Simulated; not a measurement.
Single-point calculation, with input and output: SnS2

System: SnS2 (P-3m1, 3 atoms in the cell).
Method: DFT, PBE, plane waves, PAW, no spin polarisation.

The structure was built on a prototype by a generator; it need not be a known phase.

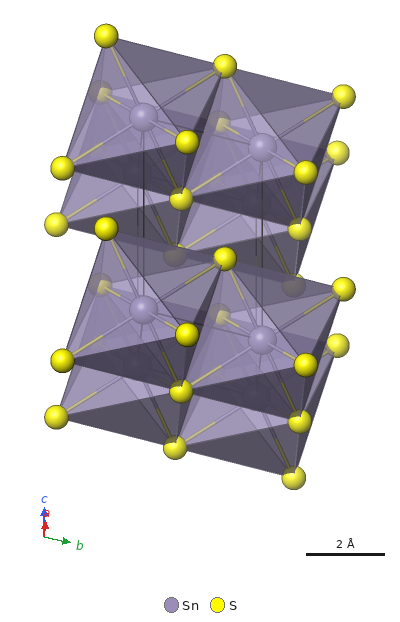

The structure as given in the input (polyhedral view of the cell of the calculation, seen at an oblique angle; polyhedra are completed across the faces of the cell).

### Input file
```yaml
crystal:
  lattice:
    - [3.62319727223, 0.0, 0.0]
    - [-1.811598636115, 3.137780880674, 0.0]
    - [0.0, 0.0, 5.4187517352]
  atoms:
    - { symbol: Sn, position: [0.0, 0.0, 0.0] }
    - { symbol: S, position: [0.3333333333333, 0.6666666666667, 0.2719306559] }
    - { symbol: S, position: [0.6666666666667, 0.3333333333333, 0.7280693441] }
basis:
  ecutwfc: 420
  ecutrho_ratio: 4
  precision: f64
kpoints:
  mp_grid: { grid: [12, 12, 6] }
hamiltonian:
  xc: pbe
scf:
  occupations: { method: gaussian, width: 0.05 }
  eigensolver: { kind: davidson }
output:
  forces: true
  stress: true
  write_density: true
  write_potential: true
  elf: true
  volumetric_format: npy
```

Command:
```bash
dft run input.yaml --threads 4 --pin off --max-ram 8192MiB --backend cpu --events-out ev --progress --plain --runs-dir out
```

### Output
```
Engine: dft, x86_64-unknown-linux-gnu
Pseudopotentials: kind: paw
Pseudopotential: Sn, paw, valence charge 14, recommended cutoff 420 eV (normal), Sn.paw
Pseudopotential: S, paw, valence charge 6, recommended cutoff 420 eV (normal), S.paw
Functional definition: PBE
  parameter kappa = 0.804
  parameter beta = 0.06672455060314922
  exchange = pbe_x(kappa = kappa, mu = beta*pi^2/3)
  correlation = pbe_c(beta = beta)
Crystal: 3 atoms, lattice volume = 61.605 Å³
Basis set: ecut = 420 eV, 1183 PW (Γ), exchange–correlation on 50×50×80 points (8 copies of the dense FFT grid, shifted against one another)
Bands: 17, of which v1, the nominal top of the filled ones, is band 13 counted from 1 (12 counted from 0)
Symmetry: 12 space group operations
Space group: P-3m1 (ITA 164), of the structure as read, at distance tolerance 3.9e-5 Å
k-points: 100 of 864
Non-local potential: Sn, projectors of the file, l = 0: 2, l = 1: 2, l = 2: 2, l = 3: 2
Non-local potential: S, projectors of the file, l = 0: 2, l = 1: 2, l = 2: 2
PAW form: soft (Blöchl's): semilocal exchange-correlation on the pseudo side does not see the compensation charge
PAW one-centre angular grid: Sn, 590 points (default); XC on 64 Gauss nodes
PAW one-centre angular grid: S, 110 points (default); XC on 64 Gauss nodes
Initial density: superposition of atomic densities (neutral atoms: chi_scale 0, normalization atom), corrected by the library's trained network
Initial wavefunctions: pseudopotential atomic-orbital guess
Functional: x = pbe(κ = 0.804, μ = 0.2195149727645171), c = pbe(β = 0.06672455060314922)
SCF iter   1: F=—  HF=-7829.242975 eV  |F-HF|=—  |Δ(HF+E_count)|=         —  Δρ=1.24e-3  dr2=8.25e-4  ethr=1.77e-3  ⟨swp⟩=9.7  Hψ=8041  notcnv=0
preconditioner: auto → Resta (q_TF=auto, 2.363 Å⁻¹)  ε∞=3.2  [insulator: Δε(μ)=0.860 eV  Ē_g=16.207 eV  σ=0.050 eV  W_gap=1.00  n_scr=22 (ndim 8)  ℏωp=24.1 eV  f_vac=0.007  D(μ)=0.00/eV (n_scr^D=0)  ε∞_Penn≈3.2]
SCF iter   2: F=—  HF=-7829.243492 eV  |F-HF|=—  |Δ(HF+E_count)|=   5.17e-4  Δρ=6.69e-4  dr2=2.12e-4  ethr=3.17e-6  ⟨swp⟩=5.0  Hψ=5839  notcnv=0  defer=29
iter 3 solved again at ethr=3.21e-8 eV; its pass at ethr=8.17e-7 eV (dr2=8.35e-6 eV) is discarded
SCF iter   3: F=—  HF=-7829.243699 eV  |F-HF|=—  |Δ(HF+E_count)|=   2.06e-4  Δρ=1.31e-4  dr2=9.46e-6  ethr=3.21e-8  ⟨swp⟩=3.9  Hψ=7740  notcnv=0  defer=3
SCF iter   4: F=—  HF=-7829.243760 eV  |F-HF|=—  |Δ(HF+E_count)|=   6.13e-5  Δρ=3.91e-5  dr2=1.01e-6  ethr=3.21e-8  ⟨swp⟩=3.0  Hψ=3469  notcnv=0  defer=3
iter 5 did not close the SCF: its close was put off for the readings that it lacked (scf_convergence_deferred on its scf_iter line)
SCF iter   5: F=-7829.243761 eV  HF=-7829.243761 eV  |F-HF|=8.02e-9  |Δ(HF+E_count)|=   8.42e-7  Δρ=9.42e-6  dr2=5.97e-8  ethr=3.88e-9  ⟨swp⟩=3.1  Hψ=3692  notcnv=0  defer=1
SCF iter   6: F=-7829.243761 eV  HF=-7829.243761 eV  |F-HF|=8.80e-10  |Δ(HF+E_count)|=   3.87e-8  Δρ=3.63e-6  dr2=6.11e-9  ethr=2.30e-10  ⟨swp⟩=4.0  Hψ=4396  notcnv=0
the search or the solves at the SCF's close seem to have found levels that the self-consistency loop had missed (the run counts 3). By its estimate they hold under 1e-12 electrons; where the run keeps them, the occupations were computed again with them
SCF 1 converged in 6 iterations: F = -7829.243761 eV  dr2 = 6.11e-9
  Residual-converged pass: ⟨swp⟩=7.0  Hψ=7958  notcnv=0  max |occ|·‖R‖ = 9.6e-9 eV (tolerance 1.0e-8 eV)  dr2=6.27e-9  dr2_onsite=3.02e-9  max |Δocc| = 9.7e-38
  greatest PAW one-centre occupation: 0.993 electrons in one spin orbital (limit 2), on the Sn atom at site 0 (counted from 0), in its partial waves of l = 2
```

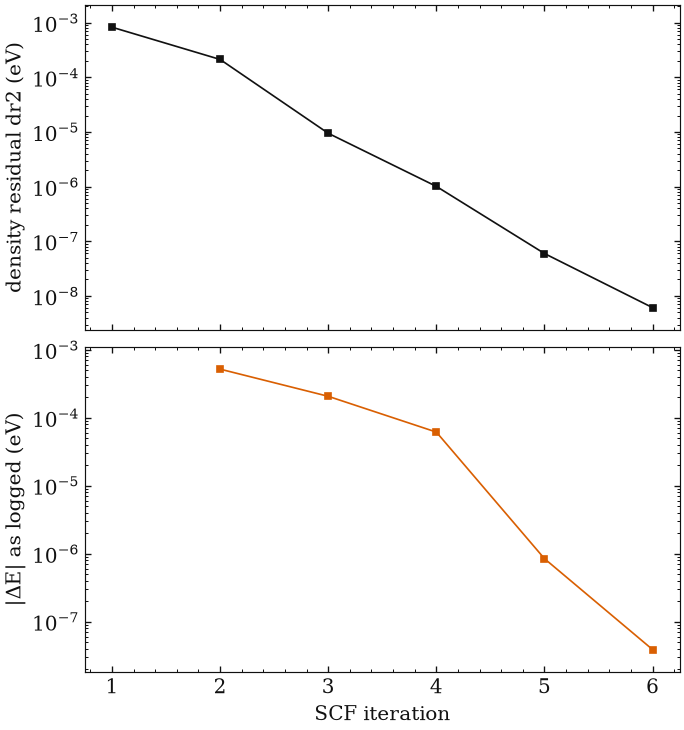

Convergence of the self-consistent field: density residual dr2 and size of the energy change against the SCF iteration. The residual falls at every step.

```
SCF converged after 6 iterations
Free energy (F): -7829.243761 eV
Harris-Foulkes:  -7829.243761 eV  (|F-HF|=8.80e-10)
Internal energy: -7829.243761 eV  (E = F + TS)
E sigma→0 (E₀):  -7829.243761 eV
Fermi energy:    8.829619 eV
--- Per-component energies (eV) ---
  E_band       = -84.885674
  E_kinetic    = 403.001597
  E_local      = -1345.342967  (includes V_loc(G=0)·N_el)
  E_nonlocal   = 27.290200
  E_hartree    = 737.731191
  E_xc         = -575.860858
  E_vxc        = -270.335435  (∫ρ·V_xc dr)
  E_paw        = -5343.294317  (= ΣΔE_a)
  E_vpaw       = -374.958517  (= ΣTr[D̂ρ^β])
  E_aug_tail   = 0.000003  (compensation charges beyond the density's cutoff)
  E_ewald      = -1732.768609
  E_smearing   = -0.000000  (= −TS)
  E_closure    = 0.000000  (closes the sum)
  Σ components = -7829.243761   (vs F -7829.243761, Δ=0.00e0)
--- Forces (eV/Å), atoms counted from 1 ---
  atom   1  Sn     0.00000000    -0.00000000     0.00000000
  atom   2  S      0.00000000    -0.00000000     0.00054809
  atom   3  S      0.00000000     0.00000000    -0.00054809
  max |Σ_I F_I| component: 1.08e-19 eV/Å
--- Stress (GPa, compression-positive) ---
        6.951601       0.000000       0.000000
        0.000000       6.951601      -0.000000
        0.000000      -0.000000       7.097758
  P = ⅓ Tr σ = 7.0003 GPa (70.003 kbar)
--- Band table (eV; the first three rows and the last of 100) ---
  k-point 0: bands = ["-13.0509", "-13.0509", "-13.0049", "-12.9749", "-12.9749", "-6.2119", "-3.7680", "1.7617", "7.2746", "7.2746", "7.3669", "7.3669", "8.3827", "9.8958", "11.5197", "13.4929", "13.4929"]
  k-point 1: bands = ["-13.0509", "-13.0509", "-13.0047", "-12.9749", "-12.9749", "-6.1318", "-3.9694", "2.1249", "7.1641", "7.1641", "7.5088", "7.5088", "7.6117", "10.4535", "11.5750", "13.3352", "13.3352"]
  k-point 2: bands = ["-13.0509", "-13.0509", "-13.0043", "-12.9750", "-12.9750", "-5.9282", "-4.3884", "3.0006", "6.3590", "7.0724", "7.0724", "7.6652", "7.6652", "11.1330", "11.6736", "13.0503", "13.0503"]
  k-point 99: bands = ["-13.0760", "-13.0760", "-12.9757", "-12.9757", "-12.9482", "-3.5069", "-3.5069", "0.7858", "3.4105", "3.4105", "3.9433", "7.9159", "7.9159", "11.3422", "13.1269", "13.1269", "14.7770"]
```

### File rho_z.tsv
```
# z_ang	rho[e/angstrom^3]
# format = dft-planar-average/11
# lattice	3.623197272	0.000000000	0.000000000
# lattice	-1.811598636	3.137780881	0.000000000
# lattice	0.000000000	0.000000000	5.418751735
# sites	3
# site	50	0.000000000	0.000000000	0.000000000
# site	16	0.000000000	2.091853920	1.473524714
# site	16	1.811598636	1.045926960	3.945227022
0.000000	1.180776e0
0.135469	1.104937e0
0.270938	9.166349e-1
0.406406	7.020312e-1
0.541875	5.339296e-1
0.677344	4.386031e-1
0.812813	4.028769e-1
0.948282	3.974341e-1
1.083750	3.958623e-1
1.219219	3.850953e-1
1.354688	3.668518e-1
1.490157	3.497083e-1
1.625626	3.374361e-1
1.761094	3.238410e-1
1.896563	2.987586e-1
2.032032	2.582530e-1
2.167501	2.084010e-1
2.302969	1.602834e-1
2.438438	1.229206e-1
2.573907	1.002712e-1
2.709376	9.279449e-2
2.844845	1.002712e-1
2.980313	1.229206e-1
3.115782	1.602834e-1
3.251251	2.084010e-1
3.386720	2.582530e-1
3.522189	2.987586e-1
3.657657	3.238410e-1
3.793126	3.374361e-1
3.928595	3.497083e-1
4.064064	3.668518e-1
4.199533	3.850953e-1
4.335001	3.958623e-1
4.470470	3.974341e-1
4.605939	4.028769e-1
4.741408	4.386031e-1
4.876877	5.339296e-1
5.012345	7.020312e-1
5.147814	9.166349e-1
5.283283	1.104937e0
```

### File v_z.tsv
```
# z_ang	v_es[eV]	v_tot[eV]
# format = dft-planar-average/11
# xc	pbe
# density_cutoff_ev	1680
# datasets	Sn=:simpson_from_first_knot:soft	S=:simpson_from_first_knot:soft
# lattice	3.623197272	0.000000000	0.000000000
# lattice	-1.811598636	3.137780881	0.000000000
# lattice	0.000000000	0.000000000	5.418751735
# sites	3
# site	50	0.000000000	0.000000000	0.000000000
# site	16	0.000000000	2.091853920	1.473524714
# site	16	1.811598636	1.045926960	3.945227022
0.000000	6.775911e0	-6.428440e0
0.135469	6.445247e0	-6.623581e0
0.270938	5.598780e0	-7.099694e0
0.406406	4.587477e0	-7.608702e0
0.541875	3.778452e0	-7.916969e0
0.677344	3.266887e0	-8.046898e0
0.812813	2.932909e0	-8.171009e0
0.948282	2.719265e0	-8.322602e0
1.083750	2.617070e0	-8.488537e0
1.219219	2.641622e0	-8.579332e0
1.354688	2.843102e0	-8.400933e0
1.490157	3.203612e0	-7.870369e0
1.625626	3.736400e0	-6.947487e0
1.761094	4.551848e0	-5.567680e0
1.896563	5.823855e0	-3.664143e0
2.032032	7.592310e0	-1.298554e0
2.167501	9.520803e0	1.218129e0
2.302969	1.109114e1	3.376063e0
2.438438	1.205993e1	4.842475e0
2.573907	1.255409e1	5.664092e0
2.709376	1.271146e1	5.932621e0
2.844845	1.255409e1	5.664092e0
2.980313	1.205993e1	4.842475e0
3.115782	1.109114e1	3.376063e0
3.251251	9.520803e0	1.218129e0
3.386720	7.592310e0	-1.298554e0
3.522189	5.823855e0	-3.664143e0
3.657657	4.551848e0	-5.567680e0
3.793126	3.736400e0	-6.947487e0
3.928595	3.203612e0	-7.870369e0
4.064064	2.843102e0	-8.400933e0
4.199533	2.641622e0	-8.579332e0
4.335001	2.617070e0	-8.488537e0
4.470470	2.719265e0	-8.322602e0
4.605939	2.932909e0	-8.171009e0
4.741408	3.266887e0	-8.046898e0
4.876877	3.778452e0	-7.916969e0
5.012345	4.587477e0	-7.608702e0
5.147814	5.598780e0	-7.099694e0
5.283283	6.445247e0	-6.623581e0
```

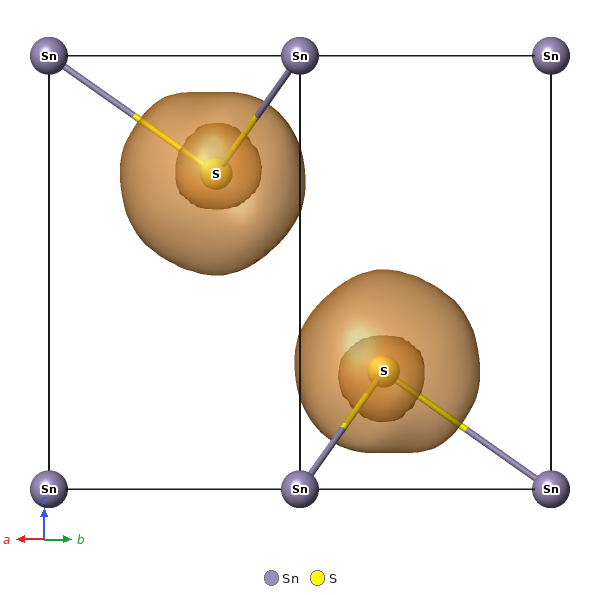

Isosurface of the electron localisation function at 0.7 (orange), seen along [110]. Only the valence region is drawn (cores and ρ < 0.01 e/Å³ removed). Sticks mark near contacts. The outline is the cell set on symmetry axes. Along the contacts the grid gives the following. Sn–S (2.56 Å): the ELF is about 0.55 at the midpoint. Core electrons are frozen (PAW), so the fields are smoothed inside the atomic spheres.

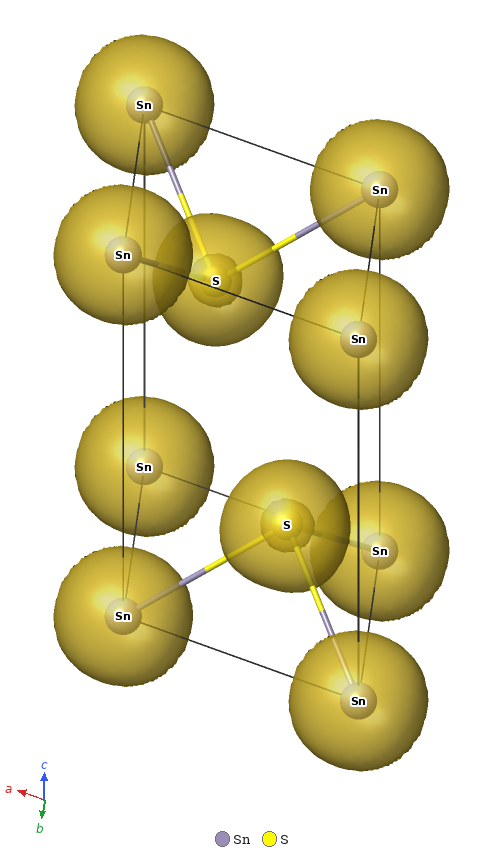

Isosurface of the valence charge density (pseudo) at 0.8 e/Å³ (yellow), seen at an oblique angle. Sticks mark near contacts. The outline is the cell set on symmetry axes. At this value the density breaks into separate islands; it holds about 55 % of the electrons treated as valence (semicore included). It is pinched off along the Sn–S (2.56 Å) contacts. On the grid the lowest density along these lines, outside the cores, is 0.45 e/Å³ (Sn–S, 2.56 Å).

### Summary

| quantity | value |
| --- | --- |
| outcome | converged |
| space group (tolerance 0.01 Å) | P-3m1 (164) |
| electrons treated | 26 |
| free energy | −7829.2438 eV |
| Fermi energy | 8.830 eV |
| gap on the k-point mesh | 0.86 eV |
| pressure | 7.00 GPa |
| largest force (length of the vector) | 0.001 eV/Å |
| hardware | 4 threads of Intel Xeon @ 2.50GHz (Skylake/Cascade Lake), 189 GiB of memory available, shared host |
| wall time | 13 s (CPU time 19 s) |
| peak memory | 0.41 GiB |

### Remarks

Settings chosen away from the usual ones: scf.eigensolver.kind = "davidson", basis.precision = "f64". The cell is under a pressure of 7.0 GPa at this level, so it is not at its equilibrium volume.
